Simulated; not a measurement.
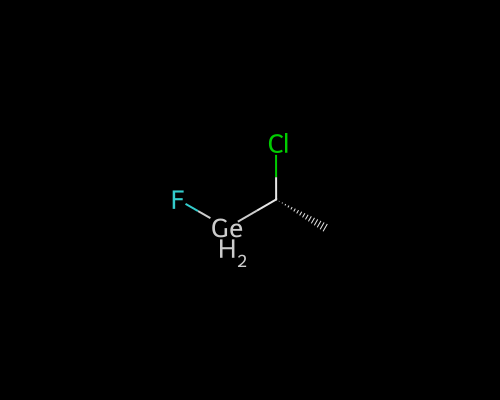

Structural formula above. Computed geometry: PBE-D4/def2-SVP optimisation. No frequency run is at hand to confirm it as a minimum.

What does the molecule look like in three dimensions?

It has 11 atoms: 2 carbon, 6 hydrogen, 1 chlorine, 1 fluorine and 1 germanium (C2H6ClFGe). As SMILES it reads `C[C@@H](Cl)[GeH2][F]`. Among its groups: C–Cl bond. This geometry has C1 symmetry. Coordination: 2 C tetrahedral; 1 Ge tetrahedral.

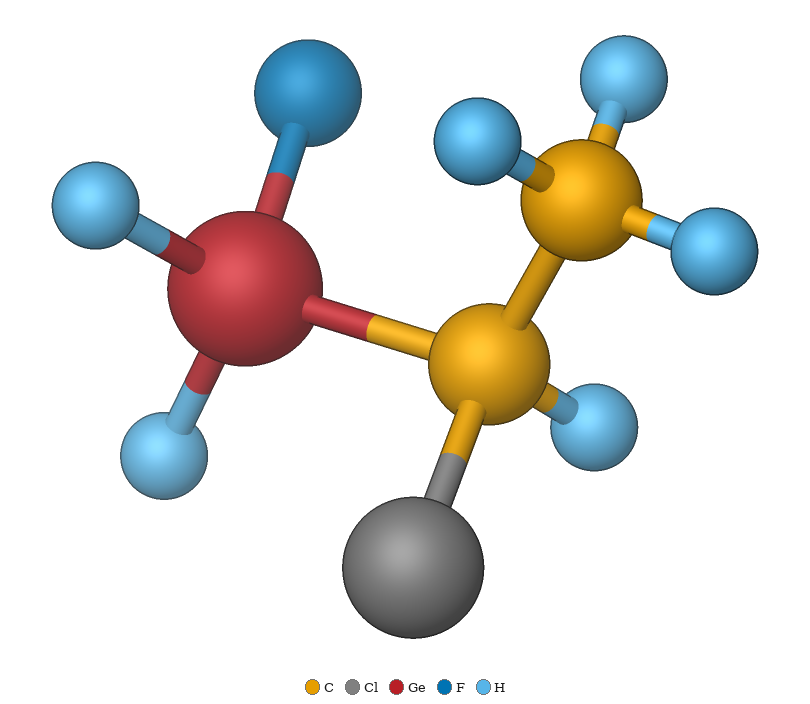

Run time: the run behind this (11 atoms in its input) took 12 s of wall time on 2 threads of AMD EPYC 7R13. The host was shared with other jobs. The program was a development build.
